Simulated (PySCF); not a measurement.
# C₈H₆O₂: a tour of settings

Aim: see how C₈H₆O₂ (`C=CC1=CC=CC(=O)C1=O`) answers to the choice of functional, basis, grid and SCF options, and what happens with inputs that are wrong on purpose.

Programs: PySCF 2.14.0, with density-fitted response routines of our own. Each step states its level of theory. These are calculated values for one molecule, in the gas phase or a continuum, unless marked as measured. Atoms count from 0, in the outputs and in this text.

## Step 1: The molecule as given

16 atoms, charge 0, multiplicity 1; geometry from: GFN2-xTB.

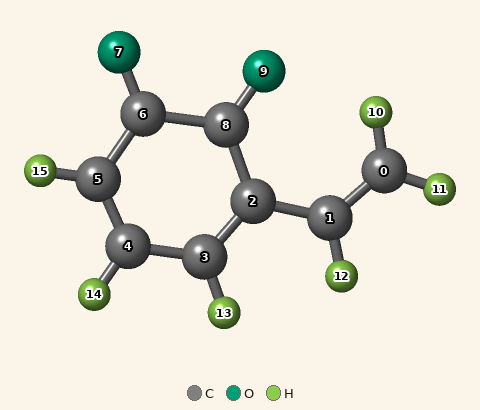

As it starts; carbon grey, oxygen teal, hydrogen green, atoms numbered; sticks join atoms by distance.

## Step 2: NMR shieldings: revPBE/pcSseg-1

Job settings and geometry (Å):

```
{"job": {"kind": "nmr", "xc": "revPBE", "basis": "pcSseg-1", "pop": true}, "charge": 0, "multiplicity": 1}
C     -2.710610     0.967000     0.256322
C     -1.920128     0.067323    -0.326893
C     -0.485425    -0.076051    -0.160778
C      0.169366    -1.056623    -0.839586
C      1.576514    -1.282796    -0.744465
C      2.369253    -0.526538     0.037432
C      1.818433     0.565766     0.825889
O      2.487227     1.278914     1.542262
C      0.292854     0.817092     0.731006
O     -0.177311     1.719201     1.383531
H     -2.334147     1.707250     0.938926
H     -3.769454     0.979430     0.058031
H     -2.355554    -0.656722    -1.007732
H     -0.395480    -1.709528    -1.491697
H      1.993647    -2.091788    -1.327450
H      3.433215    -0.692986     0.113790
```

Level: GIAO revPBE/pcSseg-1 NMR shielding, non-relativistic, gas phase.

Command:

```console
$ OMP_NUM_THREADS=1 python probes_run.py task.json out
```

One launch serves the whole session: the jobs run in the order shown.

What it wrote:

```text
coarse grid: 14584 points
cycle   1  E = -458.3049141768  dE =  1.663e+00  |g| = 1.160e+00  |ddm| = 4.213e+00
cycle   2  E = -454.8132869075  dE =  3.492e+00  |g| = 3.861e+00  |ddm| = 5.412e+00
cycle   3  E = -458.3507838887  dE = -3.537e+00  |g| = 8.473e-01  |ddm| = 4.887e+00
cycle   4  E = -458.4951643059  dE = -1.444e-01  |g| = 5.598e-01  |ddm| = 1.530e+00
cycle   5  E = -458.5258674131  dE = -3.070e-02  |g| = 4.569e-01  |ddm| = 1.039e+00
cycle   6  E = -458.5767629851  dE = -5.090e-02  |g| = 8.619e-02  |ddm| = 5.321e-01
cycle   7  E = -458.5773874578  dE = -6.245e-04  |g| = 6.963e-02  |ddm| = 1.395e-01
cycle   8  E = -458.5787339386  dE = -1.346e-03  |g| = 1.789e-02  |ddm| = 7.506e-02
cycle   9  E = -458.5788058432  dE = -7.190e-05  |g| = 6.957e-03  |ddm| = 2.222e-02
cycle  10  E = -458.5788195181  dE = -1.367e-05  |g| = 2.300e-03  |ddm| = 8.332e-03
cycle  11  E = -458.5788206383  dE = -1.120e-06  |g| = 1.058e-03  |ddm| = 3.355e-03
final grid: 144312 points
cycle  12  E = -458.6787532079  dE =  7.145e-05  |g| = 2.931e-02  |ddm| = 7.190e-02
cycle  13  E = -458.6771404371  dE =  1.613e-03  |g| = 9.367e-02  |ddm| = 1.085e-01
cycle  14  E = -458.6789077947  dE = -1.767e-03  |g| = 7.706e-03  |ddm| = 8.845e-02
cycle  15  E = -458.6789221550  dE = -1.436e-05  |g| = 2.683e-03  |ddm| = 8.962e-03
cycle  16  E = -458.6789238219  dE = -1.667e-06  |g| = 6.919e-04  |ddm| = 2.698e-03
cycle  17  E = -458.6789239283  dE = -1.064e-07  |g| = 3.270e-04  |ddm| = 1.014e-03
cycle  18  E = -458.6789239489  dE = -2.060e-08  |g| = 1.352e-04  |ddm| = 4.199e-04
cycle  19  E = -458.6789239532  dE = -4.331e-09  |g| = 5.309e-05  |ddm| = 1.994e-04
cycle  20  E = -458.6789239539  dE = -7.103e-10  |g| = 2.399e-05  |ddm| = 8.473e-05
converged SCF energy = -458.6789239539

GIAO shielding tensors (ppm)
atom      isotropic    diamagn.    paramagn.     s11        s22        s33       span
  0 C       46.341     253.187    -206.846    -56.824     30.016    165.832    222.656
  1 C       44.488     248.628    -204.140    -59.626     58.199    134.892    194.518
  2 C       50.075     261.988    -211.913    -41.659     43.976    147.908    189.567
  3 C       43.963     251.467    -207.504    -60.031     50.211    141.709    201.740
  4 C       41.038     253.124    -212.086    -82.669     49.156    156.626    239.295
  5 C       56.539     254.339    -197.800    -27.704     63.826    133.495    161.199
  6 C        1.210     250.565    -249.355    -97.943      8.267     93.305    191.248
  7 O     -449.593     396.135    -845.729  -1334.784   -385.537    371.541   1706.324
  8 C        2.606     245.711    -243.105    -90.433     12.897     85.354    175.787
  9 O     -403.622     400.073    -803.694  -1238.302   -364.848    392.285   1630.587
 10 H       24.067      32.579      -8.512     20.452     23.180     28.569      8.117
 11 H       25.662      27.468      -1.807     23.199     25.477     28.308      5.109
 12 H       25.348      31.853      -6.505     23.185     23.719     29.140      5.955
 13 H       25.380      33.433      -8.052     22.235     24.654     29.252      7.018
 14 H       24.801      29.780      -4.979     22.227     24.437     27.740      5.514
 15 H       26.085      29.591      -3.507     24.542     24.897     28.815      4.273
```

Wall time 55 s (1 thread of Arm Neoverse V2, shared host); peak memory 0.78 GiB.

Shifts follow as δ = σ(reference) − σ, with reference shieldings (ppm) from runs at the same level and on the same kind of geometry: 1H TMS 31.77, 13C TMS 182.7, 17O H2O 334.0. The references are single molecules in the gas phase, so shifts against H2O, NH3, PH3, H3PO4 or CFCl3 are not on the usual liquid scales and can be off by tens of ppm.

```
atoms                                environment  σ (ppm)  δ (ppm)
   C6                     ketone carbonyl carbon      1.2    181.5
   C8                     ketone carbonyl carbon      2.6    180.1
   C4                 β carbon of a C=C–C=O unit     41.0    141.7
   C3                 β carbon of a C=C–C=O unit     44.0    138.7
   C1                                  alkene CH     44.5    138.2
   C0                       terminal =CH2 carbon     46.3    136.4
   C2                 α carbon of a C=C–C=O unit     50.1    132.6
   C5                 α carbon of a C=C–C=O unit     56.5    126.2
  H10         hydrogen on a terminal =CH2 carbon    24.07     7.70
  H14   hydrogen on a β carbon of a C=C–C=O unit    24.80     6.96
  H12                   hydrogen on an alkene CH    25.35     6.42
  H13   hydrogen on a β carbon of a C=C–C=O unit    25.38     6.39
  H11         hydrogen on a terminal =CH2 carbon    25.66     6.10
  H15  hydrogen on an α carbon of a C=C–C=O unit    26.08     5.68
   O7                              ketone oxygen   -449.6    783.6
   O9                              ketone oxygen   -403.6    737.6
```

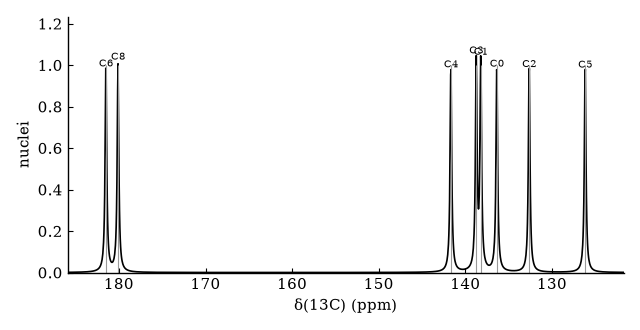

13C lines at the computed shifts, without couplings. Lines are broadened to a width of 0.22 ppm (Lorentzian).

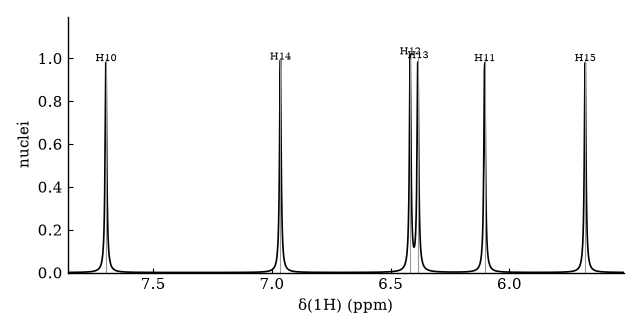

1H lines at the computed shifts, without couplings. Lines are broadened to a width of 0.01 ppm (Lorentzian).

Charges from the same density, by scheme (e):

```
atoms  Mulliken    IAO  Hirshfeld  ESP fit
   C0     -0.01  -0.27      -0.07    -0.34
   C1     -0.13  -0.14      -0.04    -0.09
   C2     -0.24  -0.03       0.00    -0.11
   C3      0.01  -0.13      -0.02    -0.16
   C4      0.02  -0.11      -0.01    -0.10
   C5     -0.07  -0.19      -0.05    -0.31
   C6      0.22   0.29       0.12     0.46
   O7     -0.28  -0.33      -0.19    -0.41
   C8      0.31   0.29       0.14     0.54
   O9     -0.29  -0.32      -0.16    -0.43
```

Hirshfeld charges:

C0 -0.07; C1 -0.04; C2 0.00; C3 -0.02; C4 -0.01; C5 -0.05; C6 0.12; O7 -0.19; C8 0.14; O9 -0.16; H10 0.03; H11 0.05; H12 0.04; H13 0.05; H14 0.06; H15 0.05

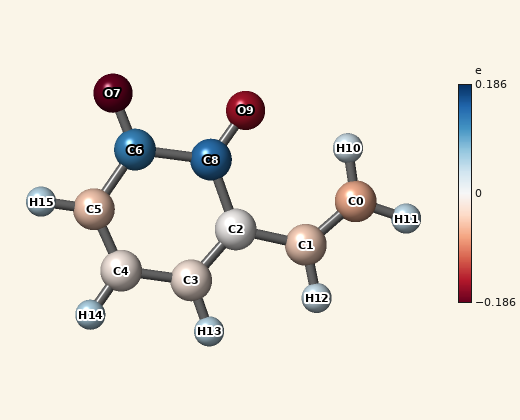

Hirshfeld charges, as colours on the atoms.

Mayer bond orders: C0–C1 1.89, C1–C2 1.16, C2–C3 1.56, C3–C4 1.18, C4–C5 1.63, C5–C6 1.10, C6–O7 1.94, C6–C8 0.85, C8–O9 1.98, C8–C2 0.92.

Ring of atoms C2, C3, C4, C5, C6, C8: NICS(0) 12.2, NICS(1) 3.4, NICS(1)zz 10.8 ppm (means of both faces).

The fields below are evaluated on a grid from the run's orbitals.

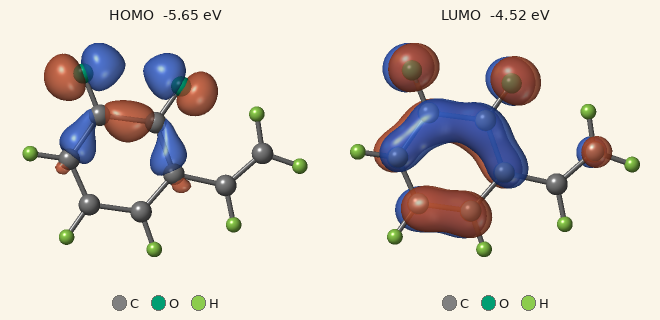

revPBE/pcSseg-1 orbitals near the gap, drawn at the value that encloses 70 % of each; the two colours are the two signs.

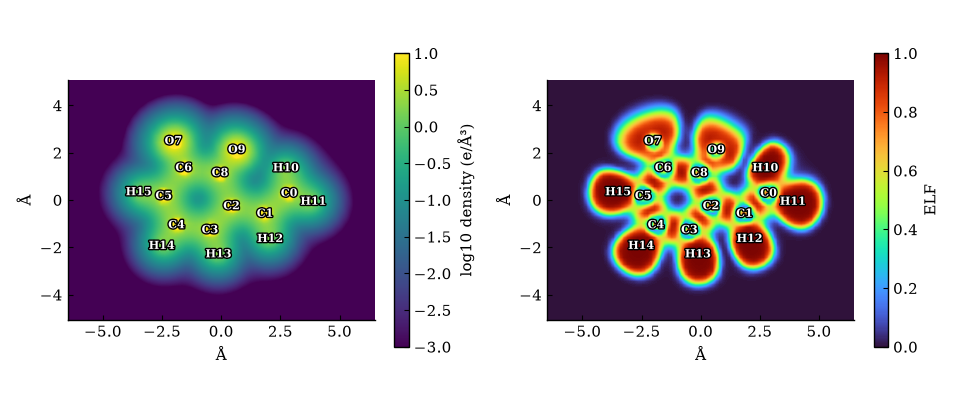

Density (left) and ELF (right) in a plane through or near 16 of the atoms.

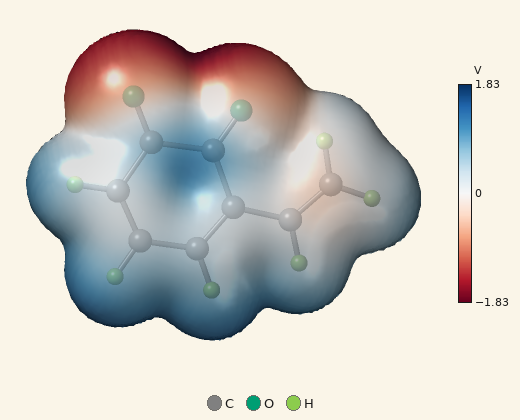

The potential that a unit positive charge feels on the 0.002 e/bohr³ surface, from -1.83 V near O7 to 1.36 V near H13.

## Step 3: Indirect couplings: OLYP/MINI

Settings changed since step 2:

```diff
@@ -1,2 +1,2 @@
-{"job": {"kind": "nmr", "xc": "revPBE", "basis": "pcSseg-1", "pop": true}, "charge": 0, "multiplicity": 1}
+{"job": {"kind": "j", "xc": "OLYP", "basis": "MINI"}, "charge": 0, "multiplicity": 1}
 C     -2.710610     0.967000     0.256322
```

Level: OLYP/MINI indirect spin-spin coupling, non-relativistic, gas phase.

What it wrote:

```text
coarse grid: 14584 points
cycle   1  E = -454.8175381852  dE =  2.098e+00  |g| = 8.529e-01  |ddm| = 7.000e+00
cycle   2  E = -451.1023590103  dE =  3.715e+00  |g| = 3.468e+00  |ddm| = 6.076e+00
cycle   3  E = -455.0096242911  dE = -3.907e+00  |g| = 3.430e-01  |ddm| = 5.312e+00
cycle   4  E = -455.0273301871  dE = -1.771e-02  |g| = 2.641e-01  |ddm| = 1.034e+00
cycle   5  E = -455.0474382979  dE = -2.011e-02  |g| = 1.490e-01  |ddm| = 6.091e-01
cycle   6  E = -455.0549102167  dE = -7.472e-03  |g| = 3.971e-02  |ddm| = 2.823e-01
cycle   7  E = -455.0554268579  dE = -5.166e-04  |g| = 1.758e-02  |ddm| = 9.613e-02
cycle   8  E = -455.0555263699  dE = -9.951e-05  |g| = 7.412e-03  |ddm| = 3.574e-02
cycle   9  E = -455.0555448693  dE = -1.850e-05  |g| = 1.932e-03  |ddm| = 1.373e-02
cycle  10  E = -455.0555460342  dE = -1.165e-06  |g| = 6.698e-04  |ddm| = 4.205e-03
final grid: 144312 points
cycle  11  E = -455.0884708646  dE =  3.265e-05  |g| = 1.774e-02  |ddm| = 5.128e-02
cycle  12  E = -455.0877897056  dE =  6.812e-04  |g| = 5.101e-02  |ddm| = 9.105e-02
cycle  13  E = -455.0885599386  dE = -7.702e-04  |g| = 4.314e-03  |ddm| = 6.921e-02
cycle  14  E = -455.0885655564  dE = -5.618e-06  |g| = 2.095e-03  |ddm| = 1.006e-02
cycle  15  E = -455.0885672286  dE = -1.672e-06  |g| = 1.878e-04  |ddm| = 3.516e-03
cycle  16  E = -455.0885672422  dE = -1.362e-08  |g| = 7.350e-05  |ddm| = 4.625e-04
cycle  17  E = -455.0885672439  dE = -1.710e-09  |g| = 2.209e-05  |ddm| = 1.500e-04
cycle  18  E = -455.0885672441  dE = -1.788e-10  |g| = 6.712e-06  |ddm| = 4.848e-05
converged SCF energy = -455.0885672441

Indirect spin-spin couplings (Hz)
  i      j    bonds     total        FC       PSO       DSO        SD
  0 C   10 H    1     85.922    85.312    -0.344     0.954         -
  0 C   11 H    1     84.534    84.158    -0.466     0.842         -
  0 C   12 H    2     -6.163    -4.090    -1.681    -0.392         -
  0 C   13 H    4     -1.402    -1.256     0.090    -0.236         -
  0 C   14 H    5      0.255     0.488     0.008    -0.241         -
  0 C   15 H    6     -0.953    -0.850     0.134    -0.237         -
  1 C   10 H    2     -6.331    -4.383    -1.626    -0.323         -
  1 C   11 H    2     -4.822    -2.802    -1.646    -0.375         -
  1 C   12 H    1     85.596    84.406     0.032     1.158         -
  1 C   13 H    3      3.545     3.537    -0.163     0.171         -
  1 C   14 H    4     -0.195    -0.029     0.068    -0.234         -
  1 C   15 H    5      0.669     0.911     0.033    -0.275         -
  2 C   10 H    3      3.870     3.987    -0.216     0.099         -
  2 C   11 H    3      5.815     6.088     0.083    -0.356         -
  2 C   12 H    2     -1.721    -1.059    -0.654    -0.008         -
  2 C   13 H    2     -4.803    -3.085    -1.577    -0.141         -
  2 C   14 H    3      4.181     4.673    -0.117    -0.376         -
  2 C   15 H    4     -2.382    -1.704    -0.360    -0.318         -
  3 C   10 H    4     -1.607    -1.453     0.099    -0.253         -
  3 C   11 H    4     -1.512    -1.379     0.122    -0.255         -
  3 C   12 H    3      2.358     2.455    -0.291     0.194         -
  3 C   13 H    1     88.346    87.263    -0.106     1.189         -
  3 C   14 H    2     -2.238    -1.387    -0.687    -0.163         -
  3 C   15 H    3      5.477     5.997    -0.101    -0.419         -
  4 C   10 H    5      0.494     0.699    -0.005    -0.201         -
  4 C   11 H    5      0.729     0.927     0.021    -0.219         -
  4 C   12 H    4     -0.547    -0.409     0.028    -0.166         -
  4 C   13 H    2     -2.598    -1.749    -0.697    -0.151         -
  4 C   14 H    1     88.708    87.649    -0.050     1.108         -
  4 C   15 H    2     -4.816    -2.862    -1.643    -0.311         -
  5 C   10 H    6     -1.044    -0.883     0.016    -0.176         -
  5 C   11 H    6     -1.093    -0.965     0.087    -0.215         -
  5 C   13 H    3      4.296     4.871    -0.148    -0.426         -
  5 C   14 H    2     -4.862    -2.950    -1.624    -0.289         -
  5 C   15 H    1     87.548    87.035    -0.660     1.173         -
  6 C   11 H    5      0.200     0.381     0.025    -0.206         -
  6 C   12 H    4      0.939     1.070     0.075    -0.206         -
  6 C   13 H    4     -0.886    -0.695     0.075    -0.266         -
  6 C   14 H    3      4.836     5.115     0.052    -0.331         -
  6 C   15 H    2     -2.362    -1.975    -0.374    -0.014         -
  7 O   10 H    6      0.769     0.118     0.577     0.074         -
  7 O   11 H    6      0.428     0.128     0.185     0.115         -
  7 O   14 H    4      0.504     0.371    -0.059     0.192         -
  7 O   15 H    3     -0.954    -0.048    -0.917     0.012         -
  8 C   10 H    4     -0.463    -0.332    -0.283     0.152         -
  8 C   11 H    4     -0.744    -0.437    -0.044    -0.263         -
  8 C   12 H    3      3.124     3.363     0.051    -0.291         -
  8 C   13 H    3      4.229     4.448     0.085    -0.304         -
  8 C   14 H    4     -0.756    -0.580     0.085    -0.262         -
  8 C   15 H    3      2.632     2.854     0.064    -0.285         -
  9 O   10 H    5      0.587     1.403    -0.506    -0.311         -
  9 O   12 H    4      0.216    -0.026     0.054     0.188         -
  9 O   13 H    4      0.334     0.293    -0.158     0.199         -
  9 O   15 H    4      0.230     0.093    -0.058     0.194         -
 10 H   11 H    2     -6.854    -4.814     0.685    -2.725         -
 10 H   12 H    3      7.172     9.932     0.031    -2.792         -
 10 H   13 H    5     -0.420     0.497     0.196    -1.113         -
 10 H   14 H    6     -0.921    -0.142     0.159    -0.939         -
 10 H   15 H    7     -0.374     0.350     0.145    -0.869         -
 11 H   12 H    3      5.318     6.051    -0.416    -0.316         -
 11 H   14 H    6     -0.737    -0.071     0.147    -0.812         -
 11 H   15 H    7     -0.305     0.392     0.182    -0.880         -
 12 H   13 H    4      0.964    -0.591    -0.528     2.083         -
 12 H   14 H    5     -0.428     0.019     0.140    -0.588         -
 12 H   15 H    6     -0.951    -0.129     0.193    -1.015         -
 13 H   14 H    3      2.670     2.779    -0.180     0.071         -
 13 H   15 H    4     -0.890     0.485     0.230    -1.604         -
 14 H   15 H    3      4.186     4.855    -0.355    -0.314         -
```

It took 9.8 s on 1 thread of Arm Neoverse V2, shared host; peak memory 0.51 GiB.

A normal end doesn't make this result sound: the basis MINI is minimal; the reference is near a triplet instability, so Fermi-contact and spin-dipole terms are unreliable. Its HOMO lies at -6.98 eV, against -5.65 eV in step 2 (revPBE/pcSseg-1), a different level, so the two don't compare directly.

## Step 4: Excited states and response: M06-2X/pcseg-1

Settings changed since step 3:

```diff
@@ -1,2 +1,2 @@
-{"job": {"kind": "j", "xc": "OLYP", "basis": "MINI"}, "charge": 0, "multiplicity": 1}
+{"job": {"kind": "uv", "xc": "M06-2X", "basis": "pcseg-1", "nstates": 6, "ntriplets": 5, "tda": true, "grid": 0, "scf": {"max_cycle": 50}}, "charge": 0, "multiplicity": 1}
 C     -2.710610     0.967000     0.256322
```

Method: M06-2X/pcseg-1.

What it wrote:

```text
NotImplementedError: meta-GGA kernel
```

Run time: 7 s. Hardware: 1 thread of Arm Neoverse V2, shared host; peak memory 0.84 GiB.

**What went wrong.** This response code has no terms for the kinetic-energy density, so it refuses meta-GGA functionals here. The remedy is to take a GGA or a hybrid, or another code.

(Continued in part 2 of 2.)
